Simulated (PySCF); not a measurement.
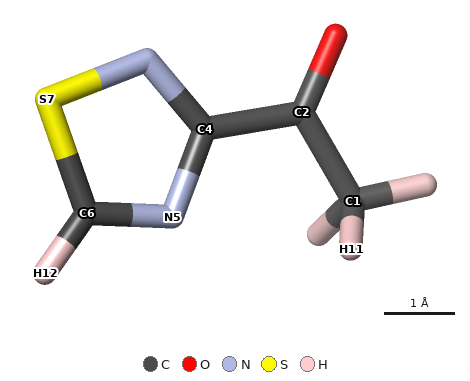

**Figure 1.** The input geometry (stick view, seen at a tilt; atoms are numbered from 1 in the order of the input).

**NMR shielding calculation, with input and output: C4H4N2OS**

- system: C4H4N2OS, SMILES CC(=O)c1ncsn1
- method: GIAO HCTH407/pcSseg-0 NMR shielding, non-relativistic, gas phase (PySCF 2.14.0)

The geometry comes from this level: GFN2-xTB. It belongs to a series of runs on one base structure; here: HCTH407/pcSseg-0; grid level 4; aux def2-qzvpp-jkfit. Figures and captions count atoms from 1; the log counts them from 0 in places.

### The program's output
```
final grid: 289968 points
cycle   1  E = -736.2239554173  dE =  1.499e+00  |g| = 9.075e-01  |ddm| = 4.391e+00
cycle   2  E = -733.0765126383  dE =  3.147e+00  |g| = 2.817e+00  |ddm| = 4.218e+00
cycle   3  E = -736.2460637372  dE = -3.170e+00  |g| = 7.743e-01  |ddm| = 3.718e+00
cycle   4  E = -736.3885247182  dE = -1.425e-01  |g| = 2.912e-01  |ddm| = 9.178e-01
cycle   5  E = -736.3838355293  dE =  4.689e-03  |g| = 3.348e-01  |ddm| = 6.614e-01
cycle   6  E = -736.4107607855  dE = -2.693e-02  |g| = 7.325e-02  |ddm| = 4.807e-01
cycle   7  E = -736.4118226141  dE = -1.062e-03  |g| = 3.915e-02  |ddm| = 1.557e-01
cycle   8  E = -736.4121808628  dE = -3.582e-04  |g| = 1.473e-02  |ddm| = 6.339e-02
cycle   9  E = -736.4122285576  dE = -4.769e-05  |g| = 4.618e-03  |ddm| = 2.159e-02
cycle  10  E = -736.4122339724  dE = -5.415e-06  |g| = 1.332e-03  |ddm| = 6.078e-03
cycle  11  E = -736.4122343874  dE = -4.150e-07  |g| = 3.620e-04  |ddm| = 2.847e-03
cycle  12  E = -736.4122344157  dE = -2.829e-08  |g| = 1.635e-04  |ddm| = 6.540e-04
cycle  13  E = -736.4122344210  dE = -5.303e-09  |g| = 8.163e-05  |ddm| = 3.369e-04
cycle  14  E = -736.4122344227  dE = -1.768e-09  |g| = 1.323e-05  |ddm| = 1.417e-04
cycle  15  E = -736.4122344228  dE = -5.093e-11  |g| = 3.442e-06  |ddm| = 2.402e-05
converged SCF energy = -736.4122344228

GIAO shielding tensors (ppm)
atom      isotropic    diamagn.    paramagn.     s11        s22        s33       span
  0 C      151.503     246.626     -95.123    129.640    139.243    185.626     55.985
  1 C      -10.721     246.479    -257.200   -112.274     -9.024     89.135    201.409
  2 O     -409.610     392.908    -802.518  -1153.583   -443.772    368.526   1522.108
  3 C       18.449     252.186    -233.737    -32.457     26.122     61.682     94.139
  4 N      -61.187     329.437    -390.624   -337.816    -88.470    242.725    580.541
  5 C        9.504     261.932    -252.429    -81.553      5.233    104.831    186.384
  6 S       78.481    1054.311    -975.830   -134.242    150.979    218.705    352.948
  7 N      -94.114     329.808    -423.923   -407.816   -103.343    228.815    636.631
  8 H       29.704      27.956       1.749     27.020     28.851     33.243      6.223
  9 H       30.773      28.922       1.851     27.950     29.176     35.193      7.243
 10 H       29.197      27.971       1.225     25.336     29.463     32.791      7.456
 11 H       24.157      30.080      -5.923     21.708     22.998     27.765      6.057
```

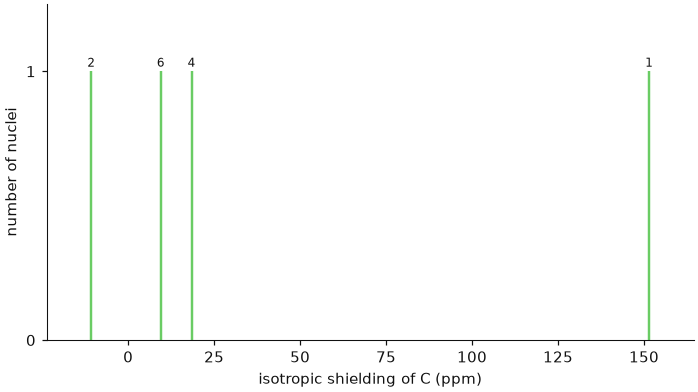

**Figure 2.** Isotropic shieldings of the carbon nuclei in this fixed geometry, labelled by atom number; shielding grows to the right, so chemical shift grows to the left. The least shielded is C2 (−10.7 ppm), the most shielded C1 (151.5 ppm).

This output came from the following input.

### Input
```
{"job": {"kind": "nmr", "xc": "HCTH407", "basis": "pcSseg-0", "pop": false, "scf": {"aux": "def2-qzvpp-jkfit"}, "grid": 4}, "charge": 0, "multiplicity": 1}
C     -1.855136     0.386664    -0.250094
C     -0.997981    -0.259474     0.801026
O     -1.415838    -0.703380     1.839340
C      0.443738    -0.305232     0.438518
N      0.902341     0.314493    -0.678024
C      2.172922     0.144955    -0.776576
S      2.802323    -0.803969     0.535972
N      1.326152    -0.934921     1.176816
H     -1.805432    -0.203472    -1.162846
H     -2.882880     0.449443     0.095735
H     -1.469806     1.376715    -0.480191
H      2.780795     0.537492    -1.565702
```

The first line tells a small driver script what to run in PySCF; the rest is the geometry in Å.

Command:
```bash
OMP_NUM_THREADS=1 python <driver script> task.json out
```

### Key numbers

| quantity | value |
| --- | --- |
| outcome | converged |
| total energy | −736.412234 hartree |
| HOMO | −6.12 eV |
| LUMO | −3.41 eV |
| dipole moment | 4.52 D |
| isotropic shielding, C | −10.7 to 151.5 ppm |
| isotropic shielding, O | −409.6 ppm |
| isotropic shielding, N | −94.1 to −61.2 ppm |
| isotropic shielding, S | 78.5 ppm |
| isotropic shielding, H | 24.2 to 30.8 ppm |
| hardware | 1 CPU thread, shared host |
| wall time | 16 s |
| peak memory | 0.49 GiB |

Settings chosen away from the usual ones: HCTH407/pcSseg-0; grid level 4; aux def2-qzvpp-jkfit.

Hardware: one thread of Intel Xeon 6975P-C. The machine was shared with other jobs.
